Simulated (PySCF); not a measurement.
# Core-level calculation, with input and output: C2H6AlFO2

- system: C2H6AlFO2, SMILES C[O][Al]([F])[O]C
- method: delta-SCF UKS SCAN, pcX-1 on the ionised atom, pcseg-1 elsewhere, spin-free X2C (PySCF 2.14.0)

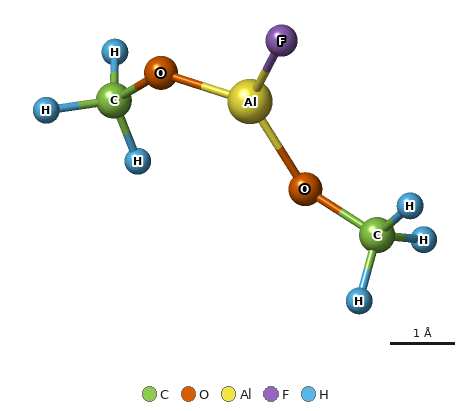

Fig. 1: The structure (ball-and-stick view, seen at a tilt). Sticks mark near contacts. Bond lengths as drawn: Al–F 1.66 Å, Al–O 1.68 Å, C–H 1.10 to 1.11 Å and C–O 1.39 Å.

**Input file**
```
{"job": {"kind": "xps", "basis": "pcX-1"}, "charge": 0, "multiplicity": 1}
C     -2.390277    -0.675446     0.371287
O     -1.049234    -0.332532     0.250043
Al    -0.069471     1.031057     0.261390
F     -0.711120     2.536723     0.511881
O      1.585174     0.917843     0.015525
C      2.535697    -0.077771    -0.175575
H     -2.536840    -1.375867     1.212164
H     -3.044386     0.198367     0.545765
H     -2.745679    -1.181517    -0.543618
H      3.118664     0.118454    -1.092387
H      2.091786    -1.085789    -0.268864
H      3.248401    -0.101616     0.667742
```

The first line tells a small driver script what to run in PySCF; the rest is the geometry in Å.

Run on 1 CPU thread, shared host.

Run as:
```bash
OMP_NUM_THREADS=1 python <driver script> task.json out
```

**The program's output**
```
ground state, core basis on atom 0 (C), 128 functions
  cycle   1  E = -572.88388886  |g| = 1.08e+00
  cycle   2  E = -572.31650638  |g| = 2.03e+00
  cycle   3  E = -573.09963301  |g| = 1.26e-01
  cycle   4  E = -573.10119784  |g| = 9.77e-02
  cycle   5  E = -573.10273961  |g| = 1.63e-02
  cycle   6  E = -573.10278437  |g| = 5.70e-03
  cycle   7  E = -573.10279040  |g| = 1.61e-03
  cycle   8  E = -573.10279254  |g| = 6.28e-04
  cycle   9  E = -573.10279263  |g| = 2.23e-04
  E(ground) = -573.14185379 Eh
hole in C 1s of atom 0
  cycle   1  E = -561.81235623  |g| = 1.49e+00
[... 59 cycles left out ...]
  cycle   6  E = -573.09872250  |g| = 1.46e-04
  E(ground) = -573.14207323 Eh
hole in F 1s of atom 3
  cycle   1  E = -546.80072949  |g| = 2.57e+00
  cycle   2  E = -546.80337808  |g| = 2.05e+00
  cycle   3  E = -547.58773796  |g| = 4.55e-01
  cycle   4  E = -547.53821252  |g| = 5.54e-01
  cycle   5  E = -547.66297965  |g| = 6.09e-02
  cycle   6  E = -547.66344142  |g| = 5.46e-02
  cycle   7  E = -547.66461878  |g| = 5.13e-03
  cycle   8  E = -547.66462690  |g| = 2.56e-03
  cycle   9  E = -547.66463170  |g| = 4.85e-04
  E(ion) = -547.71389059 Eh   <S^2> = 0.7559   hole on atom = 1.000   binding energy = 691.936 eV
```

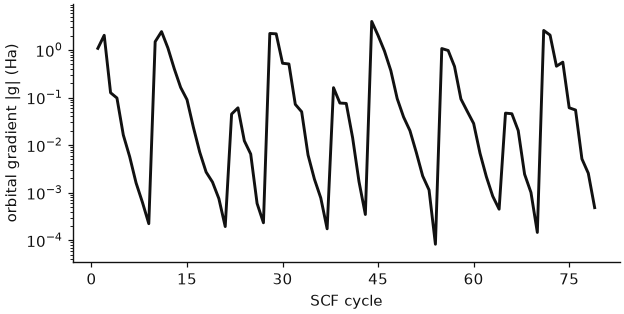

Fig. 2: Convergence of the self-consistent field: orbital gradient |g| against the SCF cycle. All cycles printed in the log are drawn one after another.

**Summary**

| quantity | value |
| --- | --- |
| outcome | converged |
| wall time | 25 s |
| peak memory | 0.48 GiB |

Hardware used: one thread of Arm Neoverse V1. The machine was shared with other jobs.
